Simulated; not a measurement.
**Run report: EuF2, single-point calculation (part 1 of 4)**

EuF2 (Fm-3m, 3 atoms in the cell), computed with DFT LDA+U, scalar-relativistic, plane waves, PAW, Ueff = 1 eV on Eu atom 1 f, spin-polarised.

The structure was built on a prototype by a generator; it need not be a known phase. The run did not end well. It belongs to a series of runs on one base structure; here: site moments held.

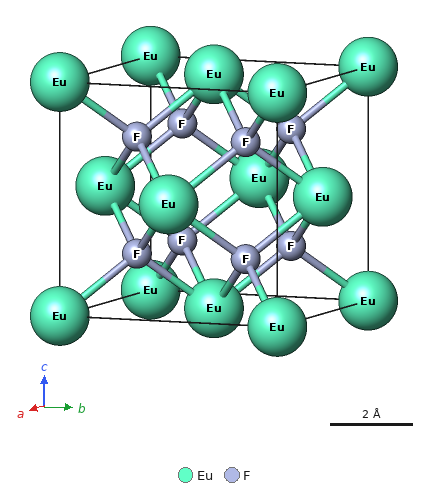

Fig. 1: The input geometry (ball-and-stick view of the cell 4 times as large as that of the calculation, set on its symmetry axes, seen slightly off an axis).

## Input
```yaml
crystal:
  lattice:
    - [0.0, 2.89799902, 2.89799902]
    - [2.89799902, 0.0, 2.89799902]
    - [2.89799902, 2.89799902, 0.0]
  atoms:
    - { symbol: Eu, position: [0.0, 0.0, 0.0], spin: 4.03 }
    - { symbol: F, position: [0.25, 0.25, 0.25] }
    - { symbol: F, position: [0.75, 0.75, 0.75] }
basis:
  ecutwfc: 420
  ecutrho_ratio: 4
kpoints:
  mp_grid: { grid: [6, 6, 6] }
hamiltonian:
  xc: lda
  hubbard: { sites: [{ site: 0, l: f, u_eff: 1.0 }], double_counting: amf }
scf:
  occupations: { method: gaussian, width: 0.05 }
  lower_state_search: "off"
  max_iter: 150
output:
  forces: true
  stress: true
  eigenvalues: true
  populations: true
  hubbard: { sites: [{ site: 0, l: f }] }
magnetization:
  spin_polarized: true
  spin_locking: { lock_spins: true }
```

Machine: 2 threads of INTEL XEON PLATINUM @ 2.10GHz (Emerald Rapids), 24 GiB of memory available, shared host.

Command:
```bash
dft run input.yaml --threads 2 --pin off --max-ram 3072MiB --backend cpu --events-out ev --progress --plain --runs-dir out
```

## Output
```
Warning: output.stress: scf.convergence.dr2_threshold = 1e-7 eV (the SCF's general default) is looser than the 3e-10 eV advised for a printed stress (1e-10 eV for each atom of the cell: 3). What an SCF threshold leaves in a stress goes as its square root, and in the free energy as the threshold itself, and one threshold admits the most on a small cell: of the crystals measured, under no hybrid functional and no lock of the moments, on runs that ended without the residual-converged pass, on stresses that held no estimate of that error, the worst erred by over 100 MPa in a component at 1e-7 eV an atom and by under 5 at 1e-10. Set scf.convergence.dr2_threshold to 3e-10 eV or tighter. The threshold is an SCF's pass mark: one that does not reach it within its budget of iterations ends unconverged, or closes short of it on a stop that the run arms, and scf.convergence.dr2_threshold's page says what that costs each kind of run
Warning: output.stress: the lock of the moments that magnetization.spin_locking holds to the close lets an SCF meet its threshold on dr2 anywhere within the lock's freeze window, and the stress can move with the moments there: no threshold on dr2 bounds that. The window is the square root of the freeze energy over magnetization.spin_locking.lambda. Set magnetization.spin_locking.freeze_energy_tol to 1e-7 of magnetization.spin_locking.lambda or tighter (1e-7 eV at magnetization.spin_locking.lambda's default), and hold the SCF's own gates tight with it: the threshold on dr2 and, on a non-collinear run, whose gate on the magnetisation can be let go, scf.convergence.magnetization_residual_energy_tol, under 2e-7 eV over the cell's volume in cubic angstroms (a run under these bars is not thereby shown to hold its stress)
Eu: projections on atomic orbitals take those of the free atom [Kr 4d10] 4f7 5s2 5p6 5d0 6s2, of charge +0.00 (hamiltonian.pseudopotentials.projection_atoms); the dataset's partial waves leave at most 1.0e-3 of an orbital's norm unspanned inside its sphere
F: projections on atomic orbitals take those of the free atom [He] 2s2 2p5, of charge +0.00 (hamiltonian.pseudopotentials.projection_atoms); the dataset's partial waves leave at most 1.6e-8 of an orbital's norm unspanned inside its sphere
band count auto-derived: 23, from the close of a first SCF at 22 (N_el = 31.0; filled up to band 16; 22 by the electrons, moments and atoms)
Engine: dft, x86_64-unknown-linux-gnu
Pseudopotentials: kind: paw
Pseudopotential: Eu, paw, valence charge 17, recommended cutoff 420 eV (normal), Eu.paw
Pseudopotential: F, paw, valence charge 7, recommended cutoff 420 eV (normal), F.paw
Functional definition: SPW92
  exchange = slater_x
  correlation = pw_c
Crystal: 3 atoms, lattice volume = 48.677 Å³
Basis set: ecut = 420 eV, 941 PW (Γ)
Bands: 22, of which v1, the nominal top of the filled ones, is band 16 counted from 1 (15 counted from 0)
Symmetry: 48 space group operations
Space group: Fm-3m (ITA 225), of the structure as read, at distance tolerance 3.7e-5 Å
Magnetic group: BNS 225.116 (UNI 1618), of the structure as read, at distance tolerance 3.7e-5 Å
k-points: 16 of 216
Non-local potential: Eu, projectors of the file, l = 0: 3, l = 1: 2, l = 2: 2, l = 3: 3
Non-local potential: F, projectors of the file, l = 0: 2, l = 1: 2, l = 2: 1
PAW form: soft (Blöchl's): semilocal exchange-correlation on the pseudo side does not see the compensation charge
PAW frozen core: Eu, regenerated for the run's functional, and the local potential with it (the file was generated under x = pbe(κ = 0.804, μ = 0.2195149727645171), c = pbe(β = 0.06672455060314922))
PAW frozen core: F, regenerated for the run's functional, and the local potential with it (the file was generated under x = pbe(κ = 0.804, μ = 0.2195149727645171), c = pbe(β = 0.06672455060314922))
PAW one-centre angular grid: Eu, 590 points (default); XC on 64 Gauss nodes
PAW one-centre angular grid: F, 110 points (default); XC on 64 Gauss nodes
Initial density: superposition of atomic densities (chi_scale 0.1, normalization cell)
Starting moments: Σ|m| = 4.03 μB on 1 of 3 sites
Initial wavefunctions: pseudopotential atomic-orbital guess
Functional: x = slater, c = lda
```

The run behind this (3 atoms in its input) lasted 12 s of wall time on 2 threads of Intel Xeon Platinum 8581C (Emerald Rapids). The machine was shared, so the time is rough. The program was a development build.
